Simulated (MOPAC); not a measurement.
# C4H6O2 (3-butenoic acid): PM7-

What is the vertical ionisation energy of C4H6O2 (3-butenoic acid) at PM7-? 

The calculation is run with MOPAC 23.2.5.

5 further runs of the same task are left out: 1 that didn't finish, 4 set aside as unsound or not needed.

## (1) Starting point

C4H6O2 has 12 atoms, charge 0, and is taken as a singlet. SMILES: `C=CCC(=O)O`. The shape was relaxed beforehand at PM7-. This is a higher conformer, about 7 kJ/mol above the lowest found by a separate search.

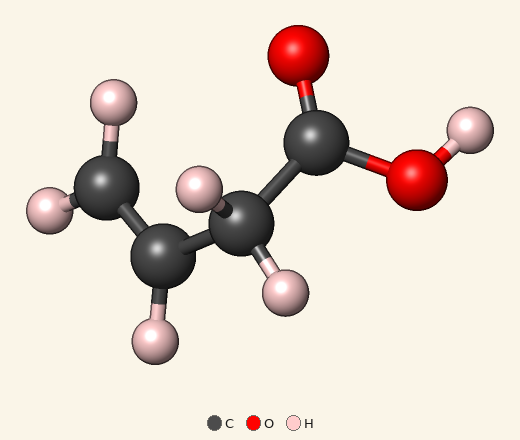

Viewed from a chosen angle; carbon dark grey, oxygen red, hydrogen pink.

## (2) The harmonic vibrations at PM7-

c4h6o2.mop reads:

```
PM7- CHARGE=0 THERMO(200,600,200) FORCE THREADS=1 AUX(PRECISION=6)
C4H6O2

C     -0.642247 +1     0.893182 +1     1.525987 +1
C     -1.027225 +1     0.635660 +1     0.276946 +1
C     -0.531370 +1    -0.539978 +1    -0.508244 +1
C      0.964986 +1    -0.604480 +1    -0.478477 +1
O      1.702792 +1    -0.741314 +1     0.460138 +1
O      1.460743 +1    -0.503149 +1    -1.740587 +1
H     -1.002338 +1     1.733297 +1     2.099953 +1
H      0.074498 +1     0.289321 +1     2.070125 +1
H     -1.743230 +1     1.264341 +1    -0.250774 +1
H     -0.898917 +1    -0.504510 +1    -1.559673 +1
H     -0.943151 +1    -1.485170 +1    -0.080562 +1
H      2.447519 +1    -0.534101 +1    -1.785977 +1
```

Command:

```console
$ mopac c4h6o2.mop
```

c4h6o2.out:

```text
MOPAC v23.2.5
PM7- CALCULATION RESULTS

 *  PM7        - The PM7 Hamiltonian to be used
 *
 *
 *
 *                 CHARGE ON SYSTEM = 0
 *
 *
 *
 *  FORCE      - FORCE CALCULATION SPECIFIED
 *  THREADS=1  - MULTI-THREADING NOT USED
 *  AUX        - OUTPUT AUXILIARY INFORMATION
 *  THERMO     - THERMODYNAMIC QUANTITIES TO BE CALCULATED
PM7- CHARGE=0 THERMO(200,600,200) FORCE THREADS=1 AUX(PRECISION=6)
 C4H6O2

   ATOM   CHEMICAL          X               Y               Z
  NUMBER   SYMBOL      (ANGSTROMS)     (ANGSTROMS)     (ANGSTROMS)

     1       C         -0.64224700  *   0.89318200  *   1.52598700  *
     2       C         -1.02722500  *   0.63566000  *   0.27694600  *
     3       C         -0.53137000  *  -0.53997800  *  -0.50824400  *
[... 8 lines of this table left out ...]
    12       H          2.44751900  *  -0.53410100  *  -1.78597700  *

          CARTESIAN COORDINATES

    NO.       ATOM           X           Y           Z

     1         C         -0.6422      0.8932      1.5260
     2         C         -1.0272      0.6357      0.2769
     3         C         -0.5314     -0.5400     -0.5082
[... 8 lines of this table left out ...]
    12         H          2.4475     -0.5341     -1.7860

           Empirical Formula: C4 H6 O2  =    12 atoms

      MOLECULAR POINT GROUP   :   C1

      RHF CALCULATION, NO. OF DOUBLY OCCUPIED LEVELS = 17

          HEAT OF FORMATION =     -81.779588 KCALS/MOLE

          CARTESIAN COORDINATE DERIVATIVES

   NUMBER  ATOM         X            Y            Z

     1       C      0.006148    -0.000812    -0.000438
     2       C     -0.006089    -0.000527     0.002034
     3       C      0.000642     0.002635     0.001204
[... 8 lines of this table left out ...]
    12       H     -0.000525     0.001444     0.000851

 DIPOLE           X         Y         Z       TOTAL
 POINT-CHG.     1.366    -1.308     1.099     2.187
 HYBRID        -0.066     0.457    -0.472     0.660
 SUM            1.301    -0.851     0.627     1.676

          GRADIENT NORM =   0.01117

          MOLECULAR WEIGHT =   86.09

          ROTATIONAL CONSTANTS IN CM(-1)

          A =    0.23244641   B =    0.08775102   C =    0.07072783

           PRINCIPAL MOMENTS OF INERTIA IN UNITS OF 10**(-40)*GRAM-CM**2

          A =      120.4267   B =      319.0020   C =      395.7813

          ORIENTATION OF MOLECULE IN FORCE CALCULATION

    NO.       ATOM         X         Y         Z

     1          C      -1.4483   -1.4869    0.7689
     2          C      -0.1162   -1.4869    0.7689
     3          C       0.7040   -0.2331    0.7689
[... 8 lines of this table left out ...]
    12          H       1.0400    1.5199   -1.9367

    FIRST DERIVATIVES WILL BE USED IN THE CALCULATION OF SECOND DERIVATIVES

          ESTIMATED TIME TO COMPLETE CALCULATION =        0.56 SECONDS

    FOR POINT-GROUP C1   THERE ARE   1 UNIQUE SYMMETRY FUNCTIONS.

 STEP:   1 TIME =     0.01 SECS, INTEGRAL =      0.01 TIME LEFT: 172799.99
 STEP:   2 TIME =     0.01 SECS, INTEGRAL =      0.02 TIME LEFT: 172799.98
 STEP:   3 TIME =     0.01 SECS, INTEGRAL =      0.02 TIME LEFT: 172799.98
 STEP:   4 TIME =     0.01 SECS, INTEGRAL =      0.03 TIME LEFT: 172799.97
 STEP:   5 TIME =     0.01 SECS, INTEGRAL =      0.04 TIME LEFT: 172799.96
 STEP:   6 TIME =     0.01 SECS, INTEGRAL =      0.05 TIME LEFT: 172799.95
 STEP:   7 TIME =     0.01 SECS, INTEGRAL =      0.05 TIME LEFT: 172799.95
 STEP:   8 TIME =     0.01 SECS, INTEGRAL =      0.06 TIME LEFT: 172799.94
 STEP:   9 TIME =     0.01 SECS, INTEGRAL =      0.07 TIME LEFT: 172799.93
 STEP:  10 TIME =     0.01 SECS, INTEGRAL =      0.08 TIME LEFT: 172799.92
 STEP:  11 TIME =     0.01 SECS, INTEGRAL =      0.09 TIME LEFT: 172799.91
 STEP:  12 TIME =     0.01 SECS, INTEGRAL =      0.09 TIME LEFT: 172799.91
 STEP:  13 TIME =     0.01 SECS, INTEGRAL =      0.10 TIME LEFT: 172799.90
 STEP:  14 TIME =     0.00 SECS, INTEGRAL =      0.10 TIME LEFT: 172799.90
 STEP:  15 TIME =     0.00 SECS, INTEGRAL =      0.10 TIME LEFT: 172799.90
 STEP:  16 TIME =     0.00 SECS, INTEGRAL =      0.10 TIME LEFT: 172799.90
 STEP:  17 TIME =     0.01 SECS, INTEGRAL =      0.11 TIME LEFT: 172799.89
 STEP:  18 TIME =     0.01 SECS, INTEGRAL =      0.12 TIME LEFT: 172799.88
 STEP:  19 TIME =     0.01 SECS, INTEGRAL =      0.12 TIME LEFT: 172799.88
 STEP:  20 TIME =     0.00 SECS, INTEGRAL =      0.12 TIME LEFT: 172799.88
 STEP:  21 TIME =     0.01 SECS, INTEGRAL =      0.13 TIME LEFT: 172799.87
 STEP:  22 TIME =     0.01 SECS, INTEGRAL =      0.14 TIME LEFT: 172799.86
 STEP:  23 TIME =     0.01 SECS, INTEGRAL =      0.15 TIME LEFT: 172799.85
 STEP:  24 TIME =     0.00 SECS, INTEGRAL =      0.15 TIME LEFT: 172799.85
 STEP:  25 TIME =     0.00 SECS, INTEGRAL =      0.15 TIME LEFT: 172799.85
 STEP:  26 TIME =     0.01 SECS, INTEGRAL =      0.16 TIME LEFT: 172799.84
 STEP:  27 TIME =     0.01 SECS, INTEGRAL =      0.16 TIME LEFT: 172799.84
 STEP:  28 TIME =     0.01 SECS, INTEGRAL =      0.17 TIME LEFT: 172799.83
 STEP:  29 TIME =     0.00 SECS, INTEGRAL =      0.17 TIME LEFT: 172799.83
 STEP:  30 TIME =     0.01 SECS, INTEGRAL =      0.18 TIME LEFT: 172799.82
 STEP:  31 TIME =     0.00 SECS, INTEGRAL =      0.18 TIME LEFT: 172799.82
 STEP:  32 TIME =     0.01 SECS, INTEGRAL =      0.19 TIME LEFT: 172799.81
 STEP:  33 TIME =     0.00 SECS, INTEGRAL =      0.19 TIME LEFT: 172799.81
 STEP:  34 TIME =     0.00 SECS, INTEGRAL =      0.19 TIME LEFT: 172799.81
 STEP:  35 TIME =     0.00 SECS, INTEGRAL =      0.19 TIME LEFT: 172799.81
 STEP:  36 TIME =     0.00 SECS, INTEGRAL =      0.19 TIME LEFT: 172799.81

(To convert to Hartree/Bohr^2, multiply by (10^(-21) x N x a0^2)/(4.184 x 627.51) =  0.0642)

[... 20 lines left out ...]
          HEAT OF FORMATION =     -81.779588 KCALS/MOLE
[... 45 lines left out ...]
           MASS-WEIGHTED COORDINATE ANALYSIS (NORMAL COORDINATES)
[... 45 lines left out ...]
 TRANSITION DIPOLE   0.1552         C  3 -- C  4         +13.0% (984.4%)      0.0%
[... 7 lines left out ...]
 TRANSITION DIPOLE   0.0812         C  2 -- C  3         +17.5% (433.6%)      0.0%
[... 7 lines left out ...]
 TRANSITION DIPOLE   0.1815         C  1 -- H  8         +16.6% (216.9%)     33.8%
[... 7 lines left out ...]
 TRANSITION DIPOLE   0.1536         C  3 -- C  4         +17.9% (156.8%)      0.3%
[... 7 lines left out ...]
 TRANSITION DIPOLE   0.3483         C  2 -- C  3         +17.6% (123.3%)      0.0%
[... 7 lines left out ...]
 TRANSITION DIPOLE   0.9255         C  4 -- O  5         +16.1% ( 73.1%)      0.0%
[... 7 lines left out ...]
 TRANSITION DIPOLE   0.7999         C  3 -- H 11         +10.5% ( 52.1%)     61.2%
[... 7 lines left out ...]
 TRANSITION DIPOLE   0.7734         C  1 -- H  8         +15.0% ( 59.7%)      0.0%
[... 7 lines left out ...]
 TRANSITION DIPOLE   0.9427         C  4 -- O  6         +18.5% ( 74.6%)      3.0%
[... 7 lines left out ...]
 TRANSITION DIPOLE   0.5052         C  3 -- H 10         +20.2% ( 61.5%)      9.7%
[... 7 lines left out ...]
 TRANSITION DIPOLE   0.3848         C  3 -- H 11         +17.7% ( 66.7%)      0.1%
[... 7 lines left out ...]
 TRANSITION DIPOLE   0.3572         C  1 -- H  8         +16.6% ( 59.3%)      5.7%
[... 7 lines left out ...]
 TRANSITION DIPOLE   0.6452         C  3 -- C  4         +14.0% ( 52.3%)     69.1%
[... 7 lines left out ...]
 TRANSITION DIPOLE   0.5388         C  1 -- H  7         +35.0% ( 60.5%)      0.1%
[... 7 lines left out ...]
 TRANSITION DIPOLE   0.8809         C  3 -- H 11         +18.4% ( 51.9%)      3.3%
[... 7 lines left out ...]
 TRANSITION DIPOLE   0.6457         C  3 -- H 11         +13.2% ( 40.1%)      4.3%
[... 7 lines left out ...]
 TRANSITION DIPOLE   0.3311         C  1 -- C  2         +16.6% ( 53.9%)      1.3%
[... 7 lines left out ...]
 TRANSITION DIPOLE   0.6787         C  3 -- H 11         +40.1% ( 59.1%)      2.5%
[... 7 lines left out ...]
 TRANSITION DIPOLE   0.4938         C  3 -- H 10         +22.5% ( 54.7%)      1.1%
[... 5 lines left out ...]
 VIBRATION         20   20A           ATOM PAIR      ENERGY CONTRIBUTION    RADIAL
 FREQUENCY          1327.14         C  4 -- O  6         +24.3% ( 58.0%)     81.6%
 TRANSITION DIPOLE   1.1074         C  3 -- C  4         +15.3% ( 46.0%)     19.3%
 TRAVEL (Ang.)       0.1984         C  2 -- H  9         +15.3% ( 45.9%)      0.0%
 REDUCED MASS        1.2910         C  4 -- O  5         +15.2% ( 45.8%)      2.8%
 EFFECTIVE MASS      5.6985         C  3 -- H 11         +10.5% ( 38.1%)      2.6%
 FORCE CONSTANT      1.3397

 VIBRATION         21   21A           ATOM PAIR      ENERGY CONTRIBUTION    RADIAL
 FREQUENCY          1368.53         C  3 -- C  4         +22.4% ( 60.9%)     71.3%
 TRANSITION DIPOLE   1.7331         C  3 -- H 10         +18.7% ( 55.6%)      0.1%
 TRAVEL (Ang.)       0.1814         C  4 -- O  6         +15.5% ( 50.6%)     79.4%
 REDUCED MASS        1.4971         C  4 -- O  5         +10.7% ( 42.0%)      1.0%
 EFFECTIVE MASS      6.5731
 FORCE CONSTANT      1.6520

 VIBRATION         22   22A           ATOM PAIR      ENERGY CONTRIBUTION    RADIAL
 FREQUENCY          1384.93         C  1 -- H  8         +40.6% ( 61.1%)      1.1%
 TRANSITION DIPOLE   0.3308         C  1 -- H  7         +40.2% ( 60.9%)      0.5%
 TRAVEL (Ang.)       0.3356         C  2 -- H  9          +7.8% ( 26.9%)      0.0%
 REDUCED MASS        0.4322         C  2 -- C  3          +5.9% ( 23.4%)     65.3%
 EFFECTIVE MASS      1.7154
 FORCE CONSTANT      0.4884

 VIBRATION         23   23A           ATOM PAIR      ENERGY CONTRIBUTION    RADIAL
 FREQUENCY          1878.47         C  4 -- O  5         +52.5% ( 97.4%)     99.9%
 TRANSITION DIPOLE   4.2992         C  3 -- C  4         +23.4% ( 64.9%)     49.0%
 TRAVEL (Ang.)       0.0740         C  4 -- O  6         +23.0% ( 64.5%)     22.8%
 REDUCED MASS        6.5563         C  3 -- H 10          +0.4% (  8.5%)     77.0%
 EFFECTIVE MASS     12.9917
 FORCE CONSTANT     13.6307

 VIBRATION         24   24A           ATOM PAIR      ENERGY CONTRIBUTION    RADIAL
 FREQUENCY          1984.98         C  1 -- C  2         +46.7% ( 99.0%)     99.8%
 TRANSITION DIPOLE   0.3836         C  2 -- C  3         +15.4% ( 56.9%)     39.9%
 TRAVEL (Ang.)       0.0788         C  2 -- H  9         +14.8% ( 55.8%)      9.6%
 REDUCED MASS        5.4680         C  1 -- H  8         +11.4% ( 48.9%)     15.6%
 EFFECTIVE MASS     11.6939         C  1 -- H  7         +11.3% ( 48.7%)     16.7%
 FORCE CONSTANT     12.6937

 VIBRATION         25   25A           ATOM PAIR      ENERGY CONTRIBUTION    RADIAL
 FREQUENCY          2648.21         C  3 -- H 11         +54.4% ( 76.2%)     98.6%
 TRANSITION DIPOLE   0.7588         C  3 -- H 10         +43.2% ( 67.9%)     97.8%
 TRAVEL (Ang.)       0.2268         C  2 -- C  3          +0.9% (  9.6%)      0.0%
 REDUCED MASS        0.4952         C  3 -- C  4          +0.9% (  9.6%)      0.0%
 EFFECTIVE MASS      1.4195
 FORCE CONSTANT      2.0461

 VIBRATION         26   26A           ATOM PAIR      ENERGY CONTRIBUTION    RADIAL
 FREQUENCY          2705.19         C  1 -- H  8         +55.8% ( 77.0%)     99.3%
 TRANSITION DIPOLE   0.5333         C  1 -- H  7         +36.3% ( 62.1%)     97.3%
 TRAVEL (Ang.)       0.2326         C  2 -- H  9          +6.5% ( 26.2%)     99.6%
 REDUCED MASS        0.4608         C  1 -- C  2          +1.1% ( 10.8%)      5.6%
 EFFECTIVE MASS      1.4742
 FORCE CONSTANT      1.9867

 VIBRATION         27   27A           ATOM PAIR      ENERGY CONTRIBUTION    RADIAL
 FREQUENCY          2731.36         C  3 -- H 10         +54.7% ( 72.7%)     97.1%
 TRANSITION DIPOLE   0.8276         C  3 -- H 11         +43.0% ( 64.5%)     95.4%
 TRAVEL (Ang.)       0.2278         C  1 -- H  7          +0.8% (  8.8%)     99.9%
 REDUCED MASS        0.4757         C  3 -- C  4          +0.5% (  7.0%)     12.6%
 EFFECTIVE MASS      1.2495
 FORCE CONSTANT      2.0910

 VIBRATION         28   28A           ATOM PAIR      ENERGY CONTRIBUTION    RADIAL
 FREQUENCY          2756.92         C  2 -- H  9         +90.0% ( 95.9%)     99.9%
 TRANSITION DIPOLE   0.8788         C  1 -- H  8          +4.6% ( 21.7%)     99.3%
 TRAVEL (Ang.)       0.1753         C  1 -- H  7          +2.0% ( 14.3%)     95.8%
 REDUCED MASS        0.7961         C  2 -- C  3          +1.2% ( 11.2%)      8.9%
 EFFECTIVE MASS      1.4415
 FORCE CONSTANT      3.5650

 VIBRATION         29   29A           ATOM PAIR      ENERGY CONTRIBUTION    RADIAL
 FREQUENCY          2781.62         C  1 -- H  7         +58.8% ( 76.4%)     95.9%
 TRANSITION DIPOLE   0.8684         C  1 -- H  8         +36.7% ( 60.4%)     91.4%
 TRAVEL (Ang.)       0.2239         O  6 -- H 12          +2.3% ( 15.1%)     98.6%
 REDUCED MASS        0.4835         C  1 -- C  2          +1.9% ( 13.6%)     98.9%
 EFFECTIVE MASS      1.4094
 FORCE CONSTANT      2.2042

 VIBRATION         30   30A           ATOM PAIR      ENERGY CONTRIBUTION    RADIAL
 FREQUENCY          2788.52         O  6 -- H 12         +97.1% ( 98.5%)     98.8%
 TRANSITION DIPOLE   1.3843         C  1 -- H  7          +1.5% ( 12.0%)     96.6%
 TRAVEL (Ang.)       0.1638         C  1 -- H  8          +0.7% (  8.3%)     87.8%
 REDUCED MASS        0.9008         C  4 -- O  6          +0.3% (  5.7%)      5.2%
 EFFECTIVE MASS      1.3228
 FORCE CONSTANT      4.1268

      SYMMETRY NUMBER FOR POINT-GROUP C1  =  1

          SYSTEM IS A GROUND STATE

 C4H6O2

          MOLECULE IS NOT LINEAR

          THERE ARE 30 GENUINE VIBRATIONS IN THIS SYSTEM
          THIS THERMODYNAMICS CALCULATION IS LIMITED TO
          MOLECULES WHICH HAVE NO INTERNAL ROTATIONS

                    CALCULATED THERMODYNAMIC PROPERTIES
                                          *
   TEMP. (K)   PARTITION FUNCTION   H.O.F.    ENTHALPY  HEAT CAPACITY ENTROPY
                                   KCAL/MOL   CAL/MOLE    CAL/K/MOL  CAL/K/MOL

 298.00  VIB.     0.6992D+02                  2409.6871    16.3607    16.5265
         ROT.     0.1391D+06                   888.2803     2.9808    26.5152
         INT.     0.9725D+07                  3297.9674    19.3415    43.0416
[... 19 lines of this table left out ...]
         TOT.                      -71.906   14651.6488    39.9534   104.5485

   *: NOTE: HEATS OF FORMATION ARE RELATIVE TO THE
            ELEMENTS IN THEIR STANDARD STATE AT 298K
              (=  Standard Enthalpy of Formation).

            Hvib:  Zero-point energy is not included.
                   frequencies of less than zero cm-1 are not included.
            Hrot = (3/2)RT
            Htra = (3/2)RT + pV = (5/2)RT

            Heat capacity is Cp, not Cv

           FORCE CONSTANT IN CARTESIAN COORDINATES (Millidynes/A)

    ATOM   CHEMICAL       X               Y               Z
   NUMBER   SYMBOL  FORCE CONSTANT  FORCE CONSTANT  FORCE CONSTANT

      1       C       16.385412        6.543098        2.238926
      2       C       16.863394        7.425083        2.503368
      3       C        7.176280        7.286385        6.583700
[... 8 lines of this table left out ...]
     12       H        0.726203        1.652079        2.901746

 *                    *
 * JOB ENDED NORMALLY *
 *                    *

 TOTAL JOB TIME:             0.30 SECONDS

 == MOPAC DONE ==
```

Run time: 0.34 s. Hardware: 1 thread of Arm Neoverse N1, shared host.

(Part 1 of 2 ends here.)
